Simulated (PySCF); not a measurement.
## Run report: BHS (charge +1), geometry relaxation

- system: BHS (hydrogen boron sulfide), charge +1, multiplicity 2
- method: HF/3-21G, UHF (PySCF 2.14.0)

The atoms were displaced at random from an optimised geometry. The geometry is that of the parent species in another charge or spin state.

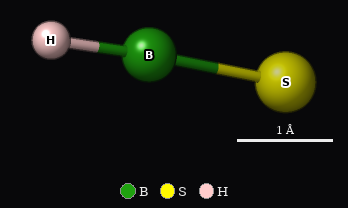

The structure as given in the input (ball-and-stick view, seen at a tilt). Bond lengths as drawn: B–H 1.16 Å and B–S 1.61 Å.

The input (calc.py)
```python
import numpy
from pyscf import gto, symm
from pyscf.hessian import thermo
from pyscf.geomopt.geometric_solver import kernel as optimise

molecule = gto.M(
    atom='B -0.068932 -0.021774 0.127905; S 0.412677 0.161134 -1.400366; H -0.370370 -0.120193 1.241527',
    spin=1,
    verbose=3,
    max_memory=1860,
    basis='3-21g',
    charge=1,
)

hf = molecule.UHF()
hf.conv_tol = 1e-10
hf = hf.newton()
converged, mol_eq = optimise(hf, maxsteps=80)
print('converged:', converged)
print(mol_eq.tostring())

hf.reset(mol_eq)
molecule = mol_eq
hf.kernel()
energy = hf.e_tot
print('E(%s) = %.9f' % ('HF', energy))
hess = hf.Hessian().kernel()
modes = thermo.harmonic_analysis(molecule, hess)
print('frequencies (1/cm)', numpy.round(modes['freq_wavenumber'], 1))
symm.geom.TOLERANCE = 1e-3  # for the symmetry number
th = thermo.thermo(hf, modes['freq_au'], 298.15, 101325)
thermo.dump_thermo(molecule, th)
```

Run on 1 thread of Arm Neoverse V1, 24 GiB of memory available, shared host.

Launch command:
```bash
OMP_NUM_THREADS=1 python calc.py
```

The program's output
```
#|     Arguments passed to driver run_optimizer():      |#
customengine              <pyscf.geomopt.geometric_solver.PySCFEngine object>
maxiter                   80
----------------------------------------------------------
Custom engine selected.
Bonds will be generated from interatomic distances less than 1.20 times sum of covalent radii
9 internal coordinates being used (instead of 9 Cartesians)
Internal coordinate system (atoms numbered from 1):
Distance 1-2
Distance 1-3
LinearAngleX 2-1-3
LinearAngleY 2-1-3
Translation-X 1-3
Translation-Y 1-3
Translation-Z 1-3
Rotation-A 1-3
Rotation-B 1-3
Rotation-C 1-3
<class 'geometric.internal.Distance'> : 2
<class 'geometric.internal.LinearAngle'> : 2
<class 'geometric.internal.TranslationX'> : 1
<class 'geometric.internal.TranslationY'> : 1
<class 'geometric.internal.TranslationZ'> : 1
<class 'geometric.internal.RotationA'> : 1
<class 'geometric.internal.RotationB'> : 1
<class 'geometric.internal.RotationC'> : 1
> ===== Optimization Info: ====
> Job type: Energy minimization
> Maximum number of optimization cycles: 80
> Initial / maximum trust radius (Angstrom): 0.100 / 0.300
> Convergence Criteria:
> Will converge when all 5 criteria are reached:
>  |Delta-E| < 1.00e-06
>  RMS-Grad  < 3.00e-04
>  Max-Grad  < 4.50e-04
>  RMS-Disp  < 1.20e-03
>  Max-Disp  < 1.80e-03
> === End Optimization Info ===

Geometry optimization cycle 1
Cartesian coordinates (Angstrom)
 Atom        New coordinates             dX        dY        dZ
   B  -0.068932  -0.021774   0.127905    0.000000  0.000000  0.000000
   S   0.412677   0.161134  -1.400366    0.000000  0.000000  0.000000
   H  -0.370370  -0.120193   1.241527    0.000000  0.000000  0.000000

WARN: Mole.unit (angstrom) is changed to Bohr

WARN: HOMO -0.357745438606178 >= LUMO -0.357745438606178

converged SCF energy = -420.321794452769  <S^2> = 0.75629906  2S+1 = 2.0062892
--------------- SecondOrderUHF_Scanner gradients ---------------
         x                y                z
0 B     0.0244359849     0.0084447465    -0.0857140482
1 S    -0.0253590236    -0.0092903647     0.0838017788
2 H     0.0009230387     0.0008456182     0.0019122694
----------------------------------------------
cycle 1: E = -420.321794453  dE = -420.322  norm(grad) = 0.125589
Step    0 : Gradient = 7.251e-02/8.953e-02 (rms/max) Energy = -420.3217944528
Hessian Eigenvalues: 5.00000e-02 5.00000e-02 5.00000e-02 ... 1.60000e-01 2.80134e-01 4.88262e-01

Geometry optimization cycle 2
Cartesian coordinates (Angstrom)
 Atom        New coordinates             dX        dY        dZ
   B  -0.070474  -0.019373   0.162014   -0.001542  0.002401  0.034109
   S   0.427550   0.165360  -1.461478    0.014873  0.004226 -0.061112
   H  -0.383701  -0.126820   1.268530   -0.013331 -0.006627  0.027003
converged SCF energy = -420.330416022447  <S^2> = 0.75821661  2S+1 = 2.0081998
--------------- SecondOrderUHF_Scanner gradients ---------------
         x                y                z
0 B     0.0021695145     0.0003650607    -0.0113707758
1 S    -0.0033192014    -0.0010490867     0.0126005280
2 H     0.0011496869     0.0006840260    -0.0012297522
----------------------------------------------
cycle 2: E = -420.330416022  dE = -0.00862157  norm(grad) = 0.0175593
Step    1 : Displace = 4.508e-02/6.304e-02 (rms/max) Trust = 1.000e-01 (=) Grad = 1.014e-02/1.307e-02 (rms/max) E (change) = -420.3304160224 (-8.622e-03) Quality = 1.080
Hessian Eigenvalues: 5.00000e-02 5.00000e-02 5.00000e-02 ... 1.58839e-01 2.80152e-01 4.18082e-01

Geometry optimization cycle 3
Cartesian coordinates (Angstrom)
 Atom        New coordinates             dX        dY        dZ
   B  -0.066464  -0.015911   0.168249    0.004010  0.003462  0.006234
   S   0.428921   0.165026  -1.474192    0.001371 -0.000334 -0.012713
   H  -0.389082  -0.129947   1.275009   -0.005381 -0.003127  0.006479
converged SCF energy = -420.330702572025  <S^2> = 0.75853213  2S+1 = 2.008514
--------------- SecondOrderUHF_Scanner gradients ---------------
         x                y                z
0 B     0.0005441117     0.0000026686    -0.0037203040
1 S    -0.0007770511    -0.0002053852     0.0033428466
2 H     0.0002329395     0.0002027166     0.0003774574
----------------------------------------------
cycle 3: E = -420.330702572  dE = -0.00028655  norm(grad) = 0.00511812
Step    2 : Displace = 1.019e-02/1.277e-02 (rms/max) Trust = 1.414e-01 (+) Grad = 2.955e-03/3.760e-03 (rms/max) E (change) = -420.3307025720 (-2.865e-04) Quality = 1.253
Hessian Eigenvalues: 5.00000e-02 5.00000e-02 5.00000e-02 ... 1.57087e-01 2.85352e-01 3.27419e-01

Geometry optimization cycle 4
Cartesian coordinates (Angstrom)
 Atom        New coordinates             dX        dY        dZ
   B  -0.064125  -0.013932   0.171486    0.002339  0.001979  0.003237
   S   0.428824   0.164522  -1.478446   -0.000097 -0.000504 -0.004254
   H  -0.391325  -0.131423   1.276026   -0.002242 -0.001475  0.001017
converged SCF energy = -420.330727791554  <S^2> = 0.75864649  2S+1 = 2.0086279
--------------- SecondOrderUHF_Scanner gradients ---------------
         x                y                z
0 B    -0.0001307203    -0.0000966613    -0.0000444635
1 S     0.0000242278     0.0000286217     0.0001128323
2 H     0.0001064925     0.0000680396    -0.0000683688
----------------------------------------------
cycle 4: E = -420.330727792  dE = -2.52195e-05  norm(grad) = 0.000251376
Step    3 : Displace = 3.935e-03/4.452e-03 (rms/max) Trust = 2.000e-01 (+) Grad = 1.451e-04/1.685e-04 (rms/max) E (change) = -420.3307277916 (-2.522e-05) Quality = 1.056
Hessian Eigenvalues: 5.00000e-02 5.00000e-02 5.00000e-02 ... 1.57087e-01 2.85622e-01 3.36170e-01

Geometry optimization cycle 5
Cartesian coordinates (Angstrom)
 Atom        New coordinates             dX        dY        dZ
   B  -0.063536  -0.013491   0.171746    0.000588  0.000441  0.000260
   S   0.428648   0.164361  -1.478803   -0.000177 -0.000161 -0.000357
   H  -0.391736  -0.131703   1.276124   -0.000412 -0.000280  0.000097
converged SCF energy = -420.330728082101  <S^2> = 0.75865277  2S+1 = 2.0086341
--------------- SecondOrderUHF_Scanner gradients ---------------
         x                y                z
0 B    -0.0000657160    -0.0000435438     0.0000270205
1 S     0.0000383549     0.0000217492    -0.0000515669
2 H     0.0000273610     0.0000217947     0.0000245464
----------------------------------------------
cycle 5: E = -420.330728082  dE = -2.90548e-07  norm(grad) = 0.000115647
```

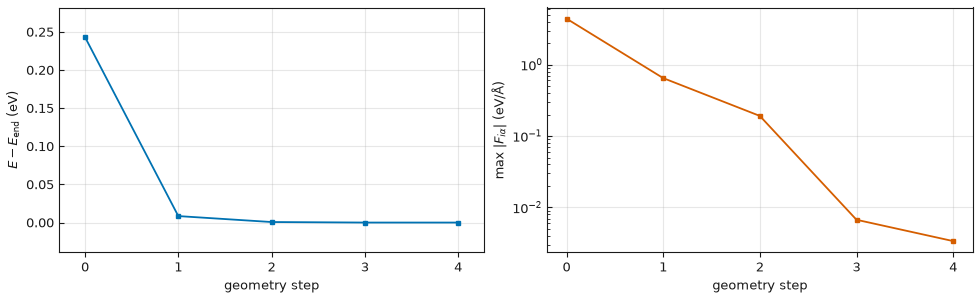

Progress of the relaxation, step by step (steps are counted from 0).

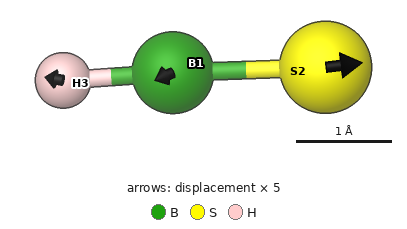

The starting structure with the displacements as black arrows, magnified 5 times (ball-and-stick view, seen at a tilt). The two geometries are laid on each other by the best rigid fit. Over 4 geometry steps the energy falls by 0.243 eV. The largest force component goes from 4.4 to 0.0034 eV/Å. The atom that moves furthest after the best rigid fit is S2 (0.080 Å). Largest moves by element: S 0.080 Å, B 0.045 Å, H 0.042 Å. Among the contacts that change: B1–S2 1.613 → 1.732 Å. Among the angles that change: S2–B1–H3 177.1° → 179.9°. (Atoms are counted from 1 in the order of the input.)

```
Step    4 : Displace = 5.916e-04/7.775e-04 (rms/max) Trust = 2.828e-01 (+) Grad = 6.677e-05/8.334e-05 (rms/max) E (change) = -420.3307280821 (-2.905e-07) Quality = 1.230
Hessian Eigenvalues: 5.00000e-02 5.00000e-02 5.00000e-02 ... 1.57087e-01 2.85622e-01 3.36170e-01
Converged! =D

converged: True
B          -0.06353642       -0.01349118        0.17174550
S           0.42864757        0.16436095       -1.47880323
H          -0.39173615       -0.13170276        1.27612373

WARN: HOMO -0.339340184000124 >= LUMO -0.339340184000124

converged SCF energy = -420.330728082106  <S^2> = 0.7586528  2S+1 = 2.0086342
E(HF) = -420.330728082
frequencies (1/cm) [ 732.5  737.9  918.3 3021.6]
temperature 298.1500 [K]
pressure 101325.00 [Pa]
Rotational constants [GHz] 372160665.42839 16.75425 16.75425
Symmetry number 1
Zero-point energy (ZPE) 0.01233 [Eh]   32361.585 [J/mol]
                           tot       elec      trans        rot        vib
Entropy [J/mol/K]       221.947      5.763    155.906     57.500      2.777
Cv [J/mol/K]             29.164      0.000     12.472      8.314      8.378
Cp [J/mol/K]             37.478      0.000     20.786      8.314      8.378
Internal energy [J/mol]                      3718.434   2478.956  33015.178
Internal energy [Eh]   -420.31579  -420.33073
Enthalpy [J/mol]                             6197.391   2478.956  33015.178
Enthalpy [Eh]          -420.31485
Gibbs free energy [J/mol]                  -40286.112 -14664.653  32187.114
Gibbs free energy [Eh] -420.34005
```

Trajectory as extended XYZ (Å, eV, eV/Å), 5 frames, from step=0 to step=4
```
3
Properties=species:S:1:pos:R:3:forces:R:3 step=0 energy=-11437.53870
B    -0.0689   -0.0218    0.1279   -1.2565  -0.4342   4.4076
S     0.4127    0.1611   -1.4004    1.3040   0.4777  -4.3093
H    -0.3704   -0.1202    1.2415   -0.0475  -0.0435  -0.0983
3
Properties=species:S:1:pos:R:3:forces:R:3 step=1 energy=-11437.77330
B    -0.0705   -0.0194    0.1620   -0.1116  -0.0188   0.5847
S     0.4275    0.1654   -1.4615    0.1707   0.0539  -0.6479
H    -0.3837   -0.1268    1.2685   -0.0591  -0.0352   0.0632
3
Properties=species:S:1:pos:R:3:forces:R:3 step=2 energy=-11437.78110
B    -0.0665   -0.0159    0.1682   -0.0280  -0.0001   0.1913
S     0.4289    0.1650   -1.4742    0.0400   0.0106  -0.1719
H    -0.3891   -0.1299    1.2750   -0.0120  -0.0104  -0.0194
3
Properties=species:S:1:pos:R:3:forces:R:3 step=3 energy=-11437.78178
B    -0.0641   -0.0139    0.1715    0.0067   0.0050   0.0023
S     0.4288    0.1645   -1.4784   -0.0012  -0.0015  -0.0058
H    -0.3913   -0.1314    1.2760   -0.0055  -0.0035   0.0035
3
Properties=species:S:1:pos:R:3:forces:R:3 step=4 energy=-11437.78179
B    -0.0635   -0.0135    0.1717    0.0034   0.0022  -0.0014
S     0.4286    0.1644   -1.4788   -0.0020  -0.0011   0.0027
H    -0.3917   -0.1317    1.2761   -0.0014  -0.0011  -0.0013
```

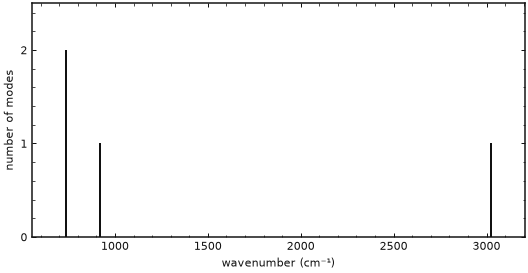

Harmonic vibrational wavenumbers from the force constants; neighbouring modes closer than 10 cm⁻¹ are counted in one stick. 4 modes from 733 to 3022 cm⁻¹, none imaginary.

Results in brief

| quantity | value |
| --- | --- |
| outcome | converged |
| total energy | −420.330728 hartree |
| basis functions | 24 |
| ⟨S²⟩ | 0.759 |
| zero-point energy | 0.012326 hartree |
| wavenumbers, lowest and highest | 733 and 3022 cm⁻¹ |
| wall time | 1.9 s |
| peak memory | 0.14 GiB |

Notes

Further notes kept with the run: dipole of an ion depends on the origin.
